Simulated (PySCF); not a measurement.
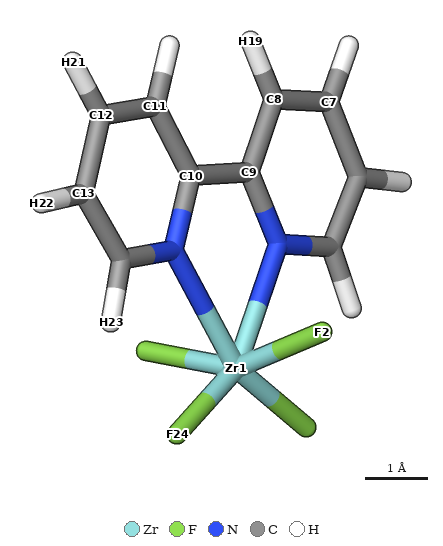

*The input geometry (stick view, seen at a tilt; atoms are numbered from 1 in the order of the input). Sticks mark near contacts.*

Bond lengths as drawn: C–C 1.39 to 1.48 Å, C–H 1.09 Å, C–N 1.33 to 1.34 Å, F–Zr 1.94 to 1.95 Å and N–Zr 2.40 Å.

# C10H8F4N2Zr: excited-state calculation

- system: C10H8F4N2Zr (ZrF4(bpy)), SMILES [F][Zr]1([F])([F])([F])<-[n]2ccccc2-c2cccc[n]->12
- method: TDDFT CAM-B3LYP/def2-SVPD, vertical, gas phase, core orbitals frozen in the response (PySCF 2.14.0)

The geometry comes from this level: PBE0-D3(BJ)/def2-SVP.

Log
```
coarse grid: 111224 points
cycle   1  E = -938.6438599233  dE = -1.319e+00  |g| = 2.453e+00  |ddm| = 3.529e+01
cycle   2  E = -841.3533842310  dE =  9.729e+01  |g| = 1.052e+01  |ddm| = 3.524e+02
cycle   3  E = -940.4263201288  dE = -9.907e+01  |g| = 1.851e+00  |ddm| = 3.519e+02
cycle   4  E = -941.1730497097  dE = -7.467e-01  |g| = 3.723e-01  |ddm| = 8.330e+00
cycle   5  E = -941.2020813014  dE = -2.903e-02  |g| = 9.822e-02  |ddm| = 2.498e+00
cycle   6  E = -941.2032327766  dE = -1.151e-03  |g| = 7.492e-02  |ddm| = 9.617e-01
cycle   7  E = -941.2043914168  dE = -1.159e-03  |g| = 3.178e-02  |ddm| = 3.062e-01
cycle   8  E = -941.2045968696  dE = -2.055e-04  |g| = 1.249e-02  |ddm| = 1.582e-01
cycle   9  E = -941.2046302922  dE = -3.342e-05  |g| = 5.908e-03  |ddm| = 5.035e-02
cycle  10  E = -941.2046404117  dE = -1.012e-05  |g| = 2.438e-03  |ddm| = 2.916e-02
cycle  11  E = -941.2046415577  dE = -1.146e-06  |g| = 6.934e-04  |ddm| = 8.638e-03
final grid: 237864 points
cycle  12  E = -941.2044010318  dE = -3.000e-07  |g| = 9.810e-04  |ddm| = 3.305e-02
cycle  13  E = -941.2044008032  dE =  2.285e-07  |g| = 1.407e-03  |ddm| = 6.973e-03
cycle  14  E = -941.2044012429  dE = -4.396e-07  |g| = 7.154e-05  |ddm| = 3.852e-03
cycle  15  E = -941.2044012439  dE = -1.073e-09  |g| = 3.350e-05  |ddm| = 4.744e-04
cycle  16  E = -941.2044012442  dE = -2.810e-10  |g| = 1.486e-05  |ddm| = 1.387e-04
```

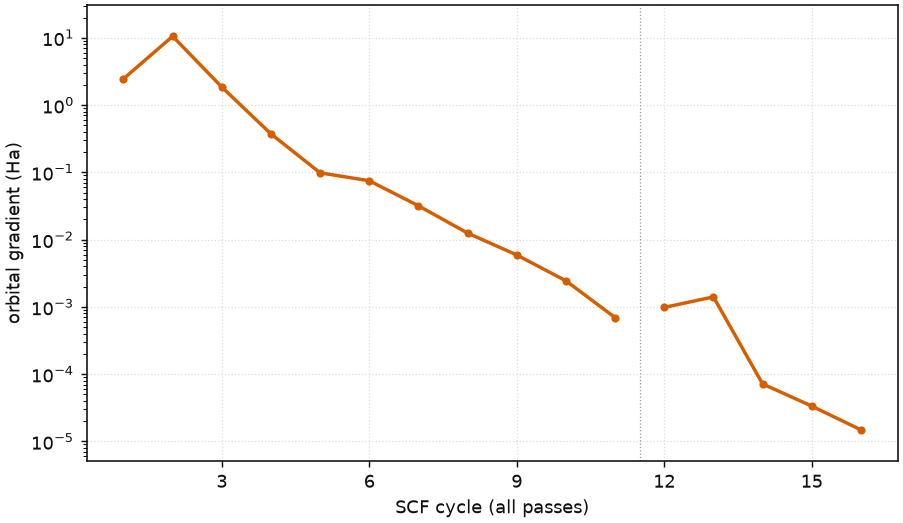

*Convergence of the self-consistent field: orbital gradient against the SCF cycle. The dotted line marks the change from a coarse to the final integration grid.*

The first 11 cycles use a coarse grid, the final grid takes over at cycle 12, and the field converges after 16 cycles in all.

```
converged SCF energy = -941.2044012442

Static polarisability (au): isotropic 163.767, principal 98.232 171.803 221.268

Singlet excitations
state   eV       nm        f      main configurations
  1   4.6817    264.8   0.39387   H->L 0.88
  2   5.3806    230.4   0.07591   H->L+1 0.69, H-2->L 0.17
  3   5.4108    229.1   0.00510   H->L+2 0.46, H-1->L 0.40, H-5->L+1 0.09
  4   5.4394    227.9   0.00004   H-3->L 0.88
  5   5.6893    217.9   0.00569   H-4->L 0.79
  6   6.2385    198.7   0.00000   H-3->L+1 0.67, H-4->L+2 0.18
  7   6.2963    196.9   0.00095   H-2->L 0.72, H->L+1 0.22
  8   6.3402    195.6   0.00249   H-4->L+1 0.46, H-3->L+2 0.33
  9   6.3956    193.9   0.01044   H-5->L 0.52, H-1->L+1 0.14, H->L+2 0.11
 10   6.6131    187.5   0.26599   H-1->L 0.42, H->L+2 0.33, H-5->L 0.09

Triplet excitations (Tamm-Dancoff, eV): 3.4044 4.2423 4.4060 4.5394
```

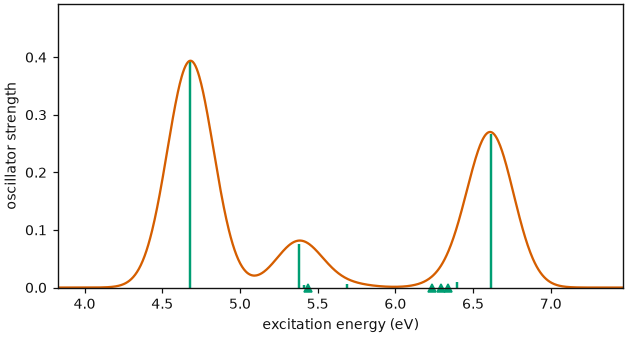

*Computed excitations as sticks (degenerate states added up, dark ones marked on the axis), with a Gaussian envelope of 0.35 eV full width at half maximum, scaled to the tallest.*

Of the 10 states the lowest lies at 4.68 eV (f = 0.394); the strongest line is at 4.68 eV, or 265 nm (f = 0.394).

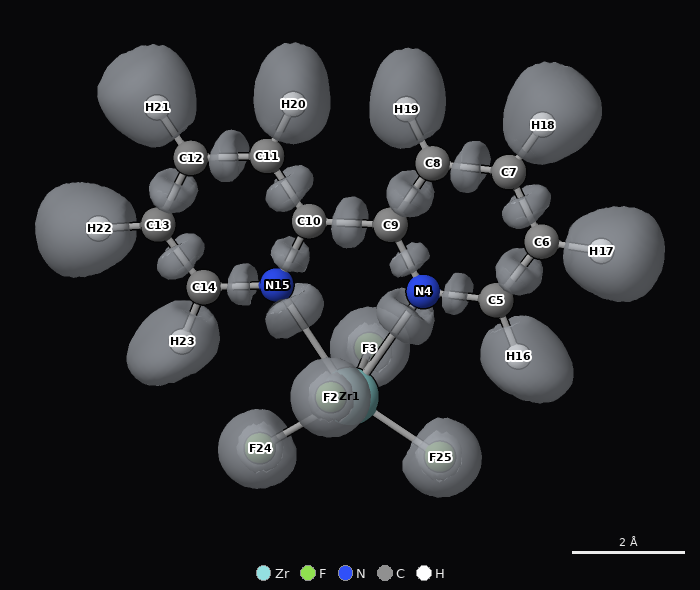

*Isosurface of the ELF at 0.8 (grey), seen at a tilt. Core shells and regions of very low density are left out.*

C–C (1.39 Å): the ELF peaks at about 0.95 between the atoms, which marks a covalent bond.

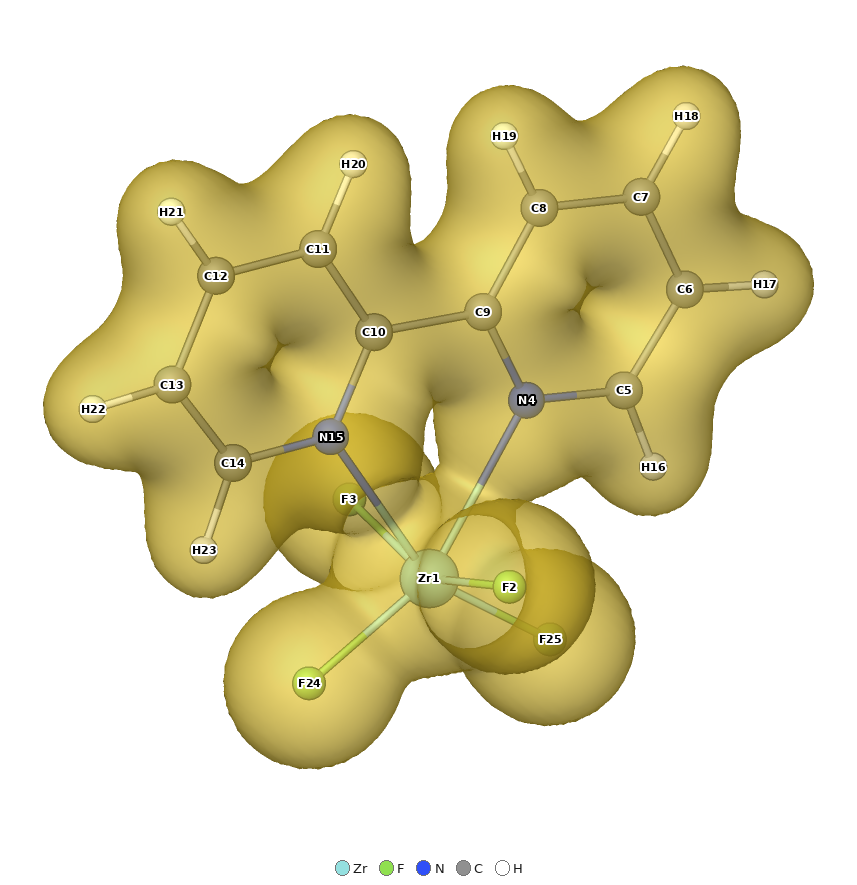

*Isosurface of the electron density at 0.2 e/Å³ (yellow), seen at a tilt.*

At this value the surface is in one piece. On the grid the lowest density along these lines, outside the cores, is 2.3 e/Å³ (C–N, 1.33 Å), 2.1 e/Å³ (C–C, 1.39 Å), 0.81 e/Å³ (Zr–F, 1.94 Å) and 0.36 e/Å³ (Zr–N, 2.40 Å).

The run was set up as follows.

The input
```
{"job": {"kind": "uv", "xc": "CAM-B3LYP", "basis": "def2-SVPD", "ip": false, "nstates": 10}, "charge": 0, "multiplicity": 1}
Zr    -1.812905    -1.858603    -0.007062
F     -1.494844    -1.544366     1.893133
F     -1.511389    -1.547353    -1.910015
N      0.530690    -1.360435    -0.014051
C      1.409952    -2.360285    -0.019172
C      2.783714    -2.137201    -0.013088
C      3.236282    -0.822325    -0.001144
C      2.310884     0.216450     0.004279
C      0.947541    -0.086182    -0.002131
C     -0.114447     0.949084     0.002451
C      0.154575     2.319382     0.015073
C     -0.907815     3.217719     0.017493
C     -2.210588     2.731965     0.007128
C     -2.399443     1.353043    -0.004478
N     -1.377689     0.499325    -0.006676
H      0.982853    -3.367666    -0.027960
H      3.474795    -2.981130    -0.017437
H      4.305870    -0.601751     0.004015
H      2.652636     1.250799     0.013246
H      1.179894     2.687475     0.023298
H     -0.714465     4.292565     0.027598
H     -3.071581     3.401508     0.008229
H     -3.395649     0.900582    -0.011498
F     -3.704978    -1.447252    -0.001635
F     -1.363884    -3.741597    -0.009006
```

The first line tells a small driver script what to run in PySCF; the rest is the geometry in Å.

Command:
```bash
OMP_NUM_THREADS=2 python <driver script> task.json out
```

Key numbers

- outcome: converged
- total energy: −941.204401 hartree
- HOMO: −9.13 eV
- LUMO: −1.77 eV
- dipole moment: 10.29 D
- mean polarisability: 163.77 a.u.
- lowest singlet excitation: 4.68 eV
- hardware: 2 CPU threads, shared host
- wall time: 5.2 min (CPU time 11 min)
- peak memory: 4.3 GiB

Remarks

Spin–orbit coupling is left out, which matters for the heavy atoms.

Hardware: 2 threads of Intel Xeon 6975P-C. The machine was shared with other jobs.
